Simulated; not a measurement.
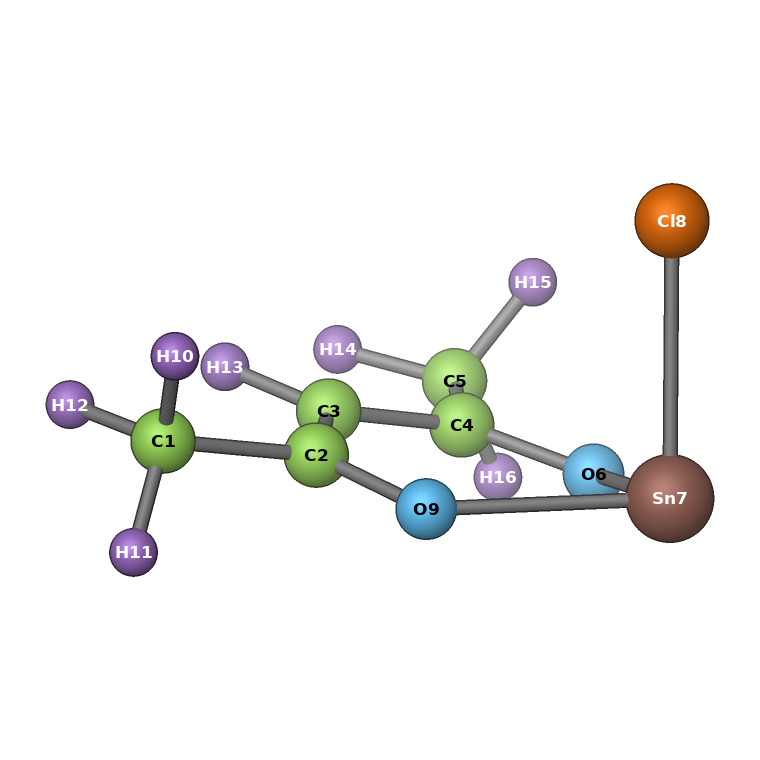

O6 lies behind Sn7. The molecule seen a little off the Sn7–O6 bond, Sn7 in front. Distant atoms are faded towards the background colour. The computed structure is the end point of a PBE0-D4/def2-TZVP optimisation. No frequency run is at hand to confirm it as a minimum.

What is the torsion angle Cl8–Sn7–O6–C4? The sign is positive where the front bond must turn clockwise to cover the back bond.

−68°, synclinal (gauche).

Time and hardware: the PBE0-D4/def2-TZVP relaxation behind this took 1.8 min on one NVIDIA H100 GPU, with 5 threads of AMD EPYC 7R13. Shared host and GPU; development build.
